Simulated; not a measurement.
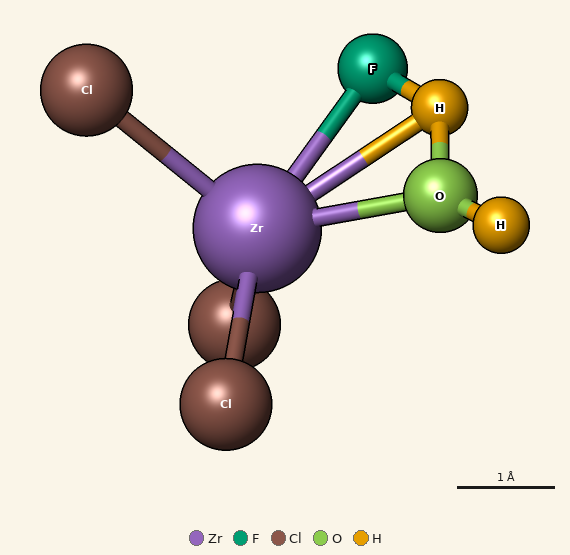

Figure 1. The starting structure (ball-and-stick view, seen at a tilt). Sticks mark near contacts.

**ZrH₂Cl₃OF: molecular dynamics (part 1 of 4)**

System: ZrH₂Cl₃OF.
Method: RHF/def2-SVP.

It belongs to a series of runs on one base structure; here: dynamics from the highest image of the converged band.

Input:
```yaml
crystal:
  periodic: [false, false, false]
  atoms:
    - { symbol: Zr, position_ang: [-0.363086, 0.050393, -0.210935] }
    - { symbol: F, position_ang: [-0.479192, 0.889953, 1.822739] }
    - { symbol: Cl, position_ang: [1.873334, -0.64215, 0.082747] }
    - { symbol: Cl, position_ang: [-0.57853, 2.180233, -1.204355] }
    - { symbol: Cl, position_ang: [-1.128156, -1.393491, -1.931703] }
    - { symbol: O, position_ang: [-1.827107, -0.640977, 1.095074] }
    - { symbol: H, position_ang: [-2.550986, -1.243205, 1.174864] }
    - { symbol: H, position_ang: [-1.31228, 0.169543, 1.854769] }
basis:
  gaussian: { orbitals: def2-SVP }
hamiltonian:
  xc: hf
md:
  timestep: 0.5
  n_steps: 200
  ensemble: nve
  temperature: 300.0
  initial_velocities: maxwell_boltzmann
  seed: 6734
```

Hardware: 2 threads of Arm Neoverse V1, 24 GiB of memory available, shared host.

Launched with:
```bash
dft run input.yaml --threads 2 --pin off --max-ram 3072MiB --backend cpu --events-out ev --progress --plain --runs-dir out
```

Log:
```
Engine: dft, aarch64-unknown-linux-gnu
Functional definition: HF
  exchange = exact_x
  correlation = 0
1254 factors; integrals over basis functions are off by at most 3.0e-4 eV
mean field evaluation 1: about -43540.2115 eV, gradient 4.4e1 eV
mean field evaluation 2: about -43540.3173 eV, gradient 4.4e1 eV
mean field evaluation 4: about -43544.7640 eV, gradient 2.5e0 eV
mean field evaluation 8: about -43544.8040 eV, gradient 8.0e-2 eV
mean field -43544.80408965 eV, -1600.2420345665 hartree, gradient 3.8e-5 eV, S^2 0.000000; 0 other end points of the search recorded, 0 dependent functions left out
the calculation of the forces begins
reference -43544.80408965 eV, -1600.2420345665 hartree; 41, 41 occupied and 82, 82 virtual orbitals, 1254 factors
md step     0: t =     0.00 fs  T =   300.0 K  F+E_penalty+E_count = -43544.80408965 eV  E_kin = 0.232668 eV  conserved = -43544.57142166 eV  (37 SCF iters)
these checks for a lower state are left out or cut short: starts, cluster_reference, orbital_swaps, neighbouring_geometries, increment
1254 factors; integrals over basis functions are off by at most 3.0e-4 eV
mean field evaluation 16: about -43544.8018 eV, gradient 1.3e-3 eV
mean field -43544.80181620 eV, -1600.2419510186 hartree, gradient 7.9e-6 eV, S^2 0.000000; 0 other end points of the search recorded, 0 dependent functions left out
the calculation of the forces begins
reference -43544.80181620 eV, -1600.2419510186 hartree; 41, 41 occupied and 82, 82 virtual orbitals, 1254 factors
md step     1: t =     0.50 fs  T =   297.2 K  F+E_penalty+E_count = -43544.80181620 eV  E_kin = 0.230471 eV  conserved = -43544.57134553 eV  (40 SCF iters)
[... from here on the SCF iterations and repeated set-up lines of each step are left out, up to the last step ...]
md step     2: t =     1.00 fs  T =   290.0 K  F+E_penalty+E_count = -43544.79605799 eV  E_kin = 0.224902 eV  conserved = -43544.57115599 eV  (39 SCF iters)
md step     3: t =     1.50 fs  T =   282.0 K  F+E_penalty+E_count = -43544.78969463 eV  E_kin = 0.218723 eV  conserved = -43544.57097211 eV  (39 SCF iters)
md step     4: t =     2.00 fs  T =   276.7 K  F+E_penalty+E_count = -43544.78549840 eV  E_kin = 0.214577 eV  conserved = -43544.57092128 eV  (39 SCF iters)
md step     5: t =     2.50 fs  T =   274.9 K  F+E_penalty+E_count = -43544.78424157 eV  E_kin = 0.213208 eV  conserved = -43544.57103334 eV  (39 SCF iters)
md step     6: t =     3.00 fs  T =   274.7 K  F+E_penalty+E_count = -43544.78425473 eV  E_kin = 0.213040 eV  conserved = -43544.57121490 eV  (40 SCF iters)
md step     7: t =     3.50 fs  T =   272.7 K  F+E_penalty+E_count = -43544.78280447 eV  E_kin = 0.211472 eV  conserved = -43544.57133231 eV  (40 SCF iters)
md step     8: t =     4.00 fs  T =   266.6 K  F+E_penalty+E_count = -43544.77809890 eV  E_kin = 0.206785 eV  conserved = -43544.57131344 eV  (40 SCF iters)
md step     9: t =     4.50 fs  T =   256.9 K  F+E_penalty+E_count = -43544.77040878 eV  E_kin = 0.199227 eV  conserved = -43544.57118175 eV  (39 SCF iters)
md step    10: t =     5.00 fs  T =   245.9 K  F+E_penalty+E_count = -43544.76175544 eV  E_kin = 0.190736 eV  conserved = -43544.57101903 eV  (40 SCF iters)
md step    11: t =     5.50 fs  T =   236.9 K  F+E_penalty+E_count = -43544.75466694 eV  E_kin = 0.183756 eV  conserved = -43544.57091090 eV  (40 SCF iters)
md step    12: t =     6.00 fs  T =   232.0 K  F+E_penalty+E_count = -43544.75083435 eV  E_kin = 0.179925 eV  conserved = -43544.57090924 eV  (40 SCF iters)
md step    13: t =     6.50 fs  T =   231.1 K  F+E_penalty+E_count = -43544.75028194 eV  E_kin = 0.179265 eV  conserved = -43544.57101648 eV  (39 SCF iters)
md step    14: t =     7.00 fs  T =   232.3 K  F+E_penalty+E_count = -43544.75132881 eV  E_kin = 0.180144 eV  conserved = -43544.57118488 eV  (39 SCF iters)
md step    15: t =     7.50 fs  T =   232.1 K  F+E_penalty+E_count = -43544.75135669 eV  E_kin = 0.180027 eV  conserved = -43544.57132988 eV  (40 SCF iters)
md step    16: t =     8.00 fs  T =   227.9 K  F+E_penalty+E_count = -43544.74814759 eV  E_kin = 0.176784 eV  conserved = -43544.57136313 eV  (39 SCF iters)
md step    17: t =     8.50 fs  T =   219.2 K  F+E_penalty+E_count = -43544.74123412 eV  E_kin = 0.169987 eV  conserved = -43544.57124692 eV  (40 SCF iters)
md step    18: t =     9.00 fs  T =   208.1 K  F+E_penalty+E_count = -43544.73243533 eV  E_kin = 0.161398 eV  conserved = -43544.57103684 eV  (61 SCF iters)
md step    19: t =     9.50 fs  T =   198.7 K  F+E_penalty+E_count = -43544.72496694 eV  E_kin = 0.154103 eV  conserved = -43544.57086395 eV  (39 SCF iters)
md step    20: t =    10.00 fs  T =   194.2 K  F+E_penalty+E_count = -43544.72145570 eV  E_kin = 0.150615 eV  conserved = -43544.57084020 eV  (39 SCF iters)
md step    21: t =    10.50 fs  T =   195.1 K  F+E_penalty+E_count = -43544.72227277 eV  E_kin = 0.151310 eV  conserved = -43544.57096294 eV  (39 SCF iters)
md step    22: t =    11.00 fs  T =   199.1 K  F+E_penalty+E_count = -43544.72556891 eV  E_kin = 0.154451 eV  conserved = -43544.57111826 eV  (39 SCF iters)
md step    23: t =    11.50 fs  T =   203.4 K  F+E_penalty+E_count = -43544.72896624 eV  E_kin = 0.157787 eV  conserved = -43544.57117909 eV  (40 SCF iters)
md step    24: t =    12.00 fs  T =   206.8 K  F+E_penalty+E_count = -43544.73148996 eV  E_kin = 0.160394 eV  conserved = -43544.57109590 eV  (39 SCF iters)
md step    25: t =    12.50 fs  T =   210.8 K  F+E_penalty+E_count = -43544.73437667 eV  E_kin = 0.163467 eV  conserved = -43544.57090922 eV  (39 SCF iters)
md step    26: t =    13.00 fs  T =   218.9 K  F+E_penalty+E_count = -43544.74049694 eV  E_kin = 0.169788 eV  conserved = -43544.57070856 eV  (39 SCF iters)
md step    27: t =    13.50 fs  T =   235.2 K  F+E_penalty+E_count = -43544.75300245 eV  E_kin = 0.182421 eV  conserved = -43544.57058165 eV  (39 SCF iters)
md step    28: t =    14.00 fs  T =   262.2 K  F+E_penalty+E_count = -43544.77396492 eV  E_kin = 0.203376 eV  conserved = -43544.57058874 eV  (39 SCF iters)
md step    29: t =    14.50 fs  T =   300.0 K  F+E_penalty+E_count = -43544.80345505 eV  E_kin = 0.232697 eV  conserved = -43544.57075832 eV  (39 SCF iters)
md step    30: t =    15.00 fs  T =   345.7 K  F+E_penalty+E_count = -43544.83917178 eV  E_kin = 0.268077 eV  conserved = -43544.57109478 eV  (39 SCF iters)
md step    31: t =    15.50 fs  T =   393.2 K  F+E_penalty+E_count = -43544.87652458 eV  E_kin = 0.304938 eV  conserved = -43544.57158688 eV  (39 SCF iters)
md step    32: t =    16.00 fs  T =   434.3 K  F+E_penalty+E_count = -43544.90903794 eV  E_kin = 0.336840 eV  conserved = -43544.57219775 eV  (40 SCF iters)
md step    33: t =    16.50 fs  T =   459.5 K  F+E_penalty+E_count = -43544.92920998 eV  E_kin = 0.356406 eV  conserved = -43544.57280412 eV  (38 SCF iters)
md step    34: t =    17.00 fs  T =   461.1 K  F+E_penalty+E_count = -43544.93065803 eV  E_kin = 0.357572 eV  conserved = -43544.57308583 eV  (39 SCF iters)
md step    35: t =    17.50 fs  T =   438.8 K  F+E_penalty+E_count = -43544.91286675 eV  E_kin = 0.340316 eV  conserved = -43544.57255106 eV  (39 SCF iters)
md step    36: t =    18.00 fs  T =   408.1 K  F+E_penalty+E_count = -43544.88756381 eV  E_kin = 0.316513 eV  conserved = -43544.57105046 eV  (39 SCF iters)
md step    37: t =    18.50 fs  T =   399.2 K  F+E_penalty+E_count = -43544.87915611 eV  E_kin = 0.309607 eV  conserved = -43544.56954910 eV  (40 SCF iters)
md step    38: t =    19.00 fs  T =   438.5 K  F+E_penalty+E_count = -43544.90977285 eV  E_kin = 0.340098 eV  conserved = -43544.56967519 eV  (40 SCF iters)
md step    39: t =    19.50 fs  T =   522.5 K  F+E_penalty+E_count = -43544.97689914 eV  E_kin = 0.405195 eV  conserved = -43544.57170370 eV  (40 SCF iters)
md step    40: t =    20.00 fs  T =   614.3 K  F+E_penalty+E_count = -43545.05036916 eV  E_kin = 0.476397 eV  conserved = -43544.57397195 eV  (39 SCF iters)
md step    41: t =    20.50 fs  T =   671.7 K  F+E_penalty+E_count = -43545.09578149 eV  E_kin = 0.520916 eV  conserved = -43544.57486512 eV  (39 SCF iters)
md step    42: t =    21.00 fs  T =   675.5 K  F+E_penalty+E_count = -43545.09814013 eV  E_kin = 0.523923 eV  conserved = -43544.57421672 eV  (38 SCF iters)
md step    43: t =    21.50 fs  T =   635.5 K  F+E_penalty+E_count = -43545.06566958 eV  E_kin = 0.492888 eV  conserved = -43544.57278155 eV  (38 SCF iters)
md step    44: t =    22.00 fs  T =   577.9 K  F+E_penalty+E_count = -43545.01948904 eV  E_kin = 0.448171 eV  conserved = -43544.57131838 eV  (39 SCF iters)
md step    45: t =    22.50 fs  T =   531.0 K  F+E_penalty+E_count = -43544.98209271 eV  E_kin = 0.411849 eV  conserved = -43544.57024418 eV  (39 SCF iters)
md step    46: t =    23.00 fs  T =   516.7 K  F+E_penalty+E_count = -43544.97042891 eV  E_kin = 0.400726 eV  conserved = -43544.56970317 eV  (39 SCF iters)
md step    47: t =    23.50 fs  T =   546.0 K  F+E_penalty+E_count = -43544.99315778 eV  E_kin = 0.423437 eV  conserved = -43544.56972127 eV  (39 SCF iters)
md step    48: t =    24.00 fs  T =   618.4 K  F+E_penalty+E_count = -43545.04995894 eV  E_kin = 0.479641 eV  conserved = -43544.57031795 eV  (39 SCF iters)
md step    49: t =    24.50 fs  T =   721.7 K  F+E_penalty+E_count = -43545.13125343 eV  E_kin = 0.559718 eV  conserved = -43544.57153505 eV  (39 SCF iters)
md step    50: t =    25.00 fs  T =   831.3 K  F+E_penalty+E_count = -43545.21801745 eV  E_kin = 0.644699 eV  conserved = -43544.57331821 eV  (62 SCF iters)
md step    51: t =    25.50 fs  T =   913.4 K  F+E_penalty+E_count = -43545.28362182 eV  E_kin = 0.708432 eV  conserved = -43544.57518982 eV  (39 SCF iters)
md step    52: t =    26.00 fs  T =   936.8 K  F+E_penalty+E_count = -43545.30243616 eV  E_kin = 0.726529 eV  conserved = -43544.57590727 eV  (38 SCF iters)
md step    53: t =    26.50 fs  T =   896.0 K  F+E_penalty+E_count = -43545.26887986 eV  E_kin = 0.694868 eV  conserved = -43544.57401166 eV  (39 SCF iters)
md step    54: t =    27.00 fs  T =   833.5 K  F+E_penalty+E_count = -43545.21649525 eV  E_kin = 0.646424 eV  conserved = -43544.57007135 eV  (39 SCF iters)
md step    55: t =    27.50 fs  T =   822.1 K  F+E_penalty+E_count = -43545.20546810 eV  E_kin = 0.637569 eV  conserved = -43544.56789903 eV  (39 SCF iters)
md step    56: t =    28.00 fs  T =   899.1 K  F+E_penalty+E_count = -43545.26752061 eV  E_kin = 0.697343 eV  conserved = -43544.57017722 eV  (38 SCF iters)
md step    57: t =    28.50 fs  T =  1025.4 K  F+E_penalty+E_count = -43545.36951432 eV  E_kin = 0.795240 eV  conserved = -43544.57427453 eV  (38 SCF iters)
md step    58: t =    29.00 fs  T =  1125.5 K  F+E_penalty+E_count = -43545.44919238 eV  E_kin = 0.872896 eV  conserved = -43544.57629600 eV  (39 SCF iters)
md step    59: t =    29.50 fs  T =  1155.1 K  F+E_penalty+E_count = -43545.47141672 eV  E_kin = 0.895842 eV  conserved = -43544.57557484 eV  (38 SCF iters)
md step    60: t =    30.00 fs  T =  1119.8 K  F+E_penalty+E_count = -43545.44205835 eV  E_kin = 0.868482 eV  conserved = -43544.57357588 eV  (38 SCF iters)
md step    61: t =    30.50 fs  T =  1053.8 K  F+E_penalty+E_count = -43545.38888184 eV  E_kin = 0.817256 eV  conserved = -43544.57162564 eV  (38 SCF iters)
md step    62: t =    31.00 fs  T =   994.0 K  F+E_penalty+E_count = -43545.34122447 eV  E_kin = 0.770933 eV  conserved = -43544.57029158 eV  (39 SCF iters)
md step    63: t =    31.50 fs  T =   967.4 K  F+E_penalty+E_count = -43545.31998537 eV  E_kin = 0.750308 eV  conserved = -43544.56967743 eV  (39 SCF iters)
md step    64: t =    32.00 fs  T =   986.6 K  F+E_penalty+E_count = -43545.33494650 eV  E_kin = 0.765177 eV  conserved = -43544.56976935 eV  (39 SCF iters)
md step    65: t =    32.50 fs  T =  1049.4 K  F+E_penalty+E_count = -43545.38450673 eV  E_kin = 0.813911 eV  conserved = -43544.57059605 eV  (39 SCF iters)
md step    66: t =    33.00 fs  T =  1138.8 K  F+E_penalty+E_count = -43545.45536475 eV  E_kin = 0.883170 eV  conserved = -43544.57219439 eV  (39 SCF iters)
md step    67: t =    33.50 fs  T =  1222.8 K  F+E_penalty+E_count = -43545.52273156 eV  E_kin = 0.948381 eV  conserved = -43544.57435023 eV  (39 SCF iters)
md step    68: t =    34.00 fs  T =  1262.2 K  F+E_penalty+E_count = -43545.55503187 eV  E_kin = 0.978889 eV  conserved = -43544.57614322 eV  (38 SCF iters)
md step    69: t =    34.50 fs  T =  1229.3 K  F+E_penalty+E_count = -43545.52921369 eV  E_kin = 0.953391 eV  conserved = -43544.57582294 eV  (38 SCF iters)
md step    70: t =    35.00 fs  T =  1139.6 K  F+E_penalty+E_count = -43545.45612308 eV  E_kin = 0.883803 eV  conserved = -43544.57231978 eV  (38 SCF iters)
md step    71: t =    35.50 fs  T =  1062.0 K  F+E_penalty+E_count = -43545.39179368 eV  E_kin = 0.823660 eV  conserved = -43544.56813384 eV  (40 SCF iters)
md step    72: t =    36.00 fs  T =  1069.9 K  F+E_penalty+E_count = -43545.39782129 eV  E_kin = 0.829754 eV  conserved = -43544.56806738 eV  (39 SCF iters)
md step    73: t =    36.50 fs  T =  1163.9 K  F+E_penalty+E_count = -43545.47503951 eV  E_kin = 0.902701 eV  conserved = -43544.57233889 eV  (39 SCF iters)
md step    74: t =    37.00 fs  T =  1269.5 K  F+E_penalty+E_count = -43545.56074613 eV  E_kin = 0.984562 eV  conserved = -43544.57618448 eV  (38 SCF iters)
md step    75: t =    37.50 fs  T =  1312.1 K  F+E_penalty+E_count = -43545.59434557 eV  E_kin = 1.017579 eV  conserved = -43544.57676619 eV  (38 SCF iters)
md step    76: t =    38.00 fs  T =  1271.9 K  F+E_penalty+E_count = -43545.56138890 eV  E_kin = 0.986405 eV  conserved = -43544.57498438 eV  (38 SCF iters)
md step    77: t =    38.50 fs  T =  1176.2 K  F+E_penalty+E_count = -43545.48486412 eV  E_kin = 0.912213 eV  conserved = -43544.57265066 eV  (40 SCF iters)
md step    78: t =    39.00 fs  T =  1068.0 K  F+E_penalty+E_count = -43545.39912503 eV  E_kin = 0.828315 eV  conserved = -43544.57081035 eV  (39 SCF iters)
md step    79: t =    39.50 fs  T =   983.8 K  F+E_penalty+E_count = -43545.33274371 eV  E_kin = 0.762966 eV  conserved = -43544.56977808 eV  (39 SCF iters)
md step    80: t =    40.00 fs  T =   944.7 K  F+E_penalty+E_count = -43545.30223338 eV  E_kin = 0.732659 eV  conserved = -43544.56957485 eV  (40 SCF iters)
md step    81: t =    40.50 fs  T =   955.1 K  F+E_penalty+E_count = -43545.31089433 eV  E_kin = 0.740699 eV  conserved = -43544.57019563 eV  (39 SCF iters)
md step    82: t =    41.00 fs  T =  1002.0 K  F+E_penalty+E_count = -43545.34876385 eV  E_kin = 0.777110 eV  conserved = -43544.57165398 eV  (39 SCF iters)
md step    83: t =    41.50 fs  T =  1056.2 K  F+E_penalty+E_count = -43545.39295391 eV  E_kin = 0.819136 eV  conserved = -43544.57381801 eV  (62 SCF iters)
md step    84: t =    42.00 fs  T =  1076.5 K  F+E_penalty+E_count = -43545.41094755 eV  E_kin = 0.834928 eV  conserved = -43544.57601916 eV  (40 SCF iters)
md step    85: t =    42.50 fs  T =  1026.0 K  F+E_penalty+E_count = -43545.37245170 eV  E_kin = 0.795761 eV  conserved = -43544.57669055 eV  (38 SCF iters)
md step    86: t =    43.00 fs  T =   901.7 K  F+E_penalty+E_count = -43545.27344411 eV  E_kin = 0.699330 eV  conserved = -43544.57411384 eV  (40 SCF iters)
md step    87: t =    43.50 fs  T =   759.7 K  F+E_penalty+E_count = -43545.15841820 eV  E_kin = 0.589193 eV  conserved = -43544.56922532 eV  (39 SCF iters)
md step    88: t =    44.00 fs  T =   689.5 K  F+E_penalty+E_count = -43545.10157141 eV  E_kin = 0.534714 eV  conserved = -43544.56685764 eV  (39 SCF iters)
md step    89: t =    44.50 fs  T =   731.7 K  F+E_penalty+E_count = -43545.13737063 eV  E_kin = 0.567487 eV  conserved = -43544.56988401 eV  (39 SCF iters)
md step    90: t =    45.00 fs  T =   834.3 K  F+E_penalty+E_count = -43545.22167359 eV  E_kin = 0.647045 eV  conserved = -43544.57462885 eV  (39 SCF iters)
md step    91: t =    45.50 fs  T =   909.0 K  F+E_penalty+E_count = -43545.28162311 eV  E_kin = 0.704977 eV  conserved = -43544.57664634 eV  (39 SCF iters)
md step    92: t =    46.00 fs  T =   909.1 K  F+E_penalty+E_count = -43545.28067784 eV  E_kin = 0.705085 eV  conserved = -43544.57559262 eV  (39 SCF iters)
md step    93: t =    46.50 fs  T =   845.4 K  F+E_penalty+E_count = -43545.22894104 eV  E_kin = 0.655645 eV  conserved = -43544.57329645 eV  (41 SCF iters)
md step    94: t =    47.00 fs  T =   757.4 K  F+E_penalty+E_count = -43545.15862392 eV  E_kin = 0.587431 eV  conserved = -43544.57119258 eV  (40 SCF iters)
md step    95: t =    47.50 fs  T =   685.6 K  F+E_penalty+E_count = -43545.10158868 eV  E_kin = 0.531746 eV  conserved = -43544.56984318 eV  (41 SCF iters)
md step    96: t =    48.00 fs  T =   657.3 K  F+E_penalty+E_count = -43545.07909301 eV  E_kin = 0.509747 eV  conserved = -43544.56934635 eV  (40 SCF iters)
md step    97: t =    48.50 fs  T =   682.6 K  F+E_penalty+E_count = -43545.09910151 eV  E_kin = 0.529402 eV  conserved = -43544.56969998 eV  (40 SCF iters)
md step    98: t =    49.00 fs  T =   754.3 K  F+E_penalty+E_count = -43545.15590292 eV  E_kin = 0.584975 eV  conserved = -43544.57092745 eV  (39 SCF iters)
md step    99: t =    49.50 fs  T =   847.2 K  F+E_penalty+E_count = -43545.23004091 eV  E_kin = 0.657053 eV  conserved = -43544.57298791 eV  (41 SCF iters)
md step   100: t =    50.00 fs  T =   921.4 K  F+E_penalty+E_count = -43545.29002138 eV  E_kin = 0.714586 eV  conserved = -43544.57543528 eV  (40 SCF iters)
md step   101: t =    50.50 fs  T =   933.4 K  F+E_penalty+E_count = -43545.30085506 eV  E_kin = 0.723914 eV  conserved = -43544.57694088 eV  (39 SCF iters)
md step   102: t =    51.00 fs  T =   863.7 K  F+E_penalty+E_count = -43545.24533372 eV  E_kin = 0.669817 eV  conserved = -43544.57551717 eV  (40 SCF iters)
md step   103: t =    51.50 fs  T =   748.7 K  F+E_penalty+E_count = -43545.15159113 eV  E_kin = 0.580697 eV  conserved = -43544.57089372 eV  (40 SCF iters)
md step   104: t =    52.00 fs  T =   676.0 K  F+E_penalty+E_count = -43545.09145427 eV  E_kin = 0.524271 eV  conserved = -43544.56718376 eV  (40 SCF iters)
md step   105: t =    52.50 fs  T =   709.5 K  F+E_penalty+E_count = -43545.11914298 eV  E_kin = 0.550281 eV  conserved = -43544.56886157 eV  (40 SCF iters)
md step   106: t =    53.00 fs  T =   820.8 K  F+E_penalty+E_count = -43545.21037556 eV  E_kin = 0.636611 eV  conserved = -43544.57376420 eV  (40 SCF iters)
md step   107: t =    53.50 fs  T =   921.7 K  F+E_penalty+E_count = -43545.29144644 eV  E_kin = 0.714799 eV  conserved = -43544.57664732 eV  (40 SCF iters)
```
